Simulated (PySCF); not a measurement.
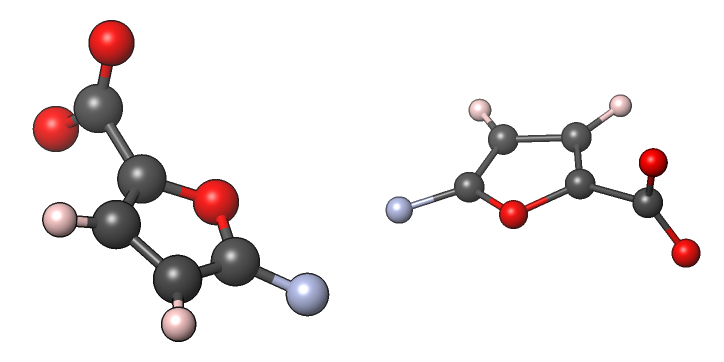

The same structure drawn twice, from different directions. Colours: oxygen red, carbon dark grey, fluorine light blue, hydrogen pink.

State: charge −1, singlet. Geometry: an image of a reaction path computed with GFN2-xTB, not a minimum.

> Give the formula.

C₅H₂FO₃⁻, 11 atoms: 5 carbon, 2 hydrogen, 1 fluorine and 3 oxygen.

> Name some functional groups or characteristic bonds that it holds.

Among them: C–F bond.

Timing: the PBE0/pcSseg-1 NMR shielding run behind this (11 atoms in its input) took 37 s of wall time on one thread (processor not recorded).
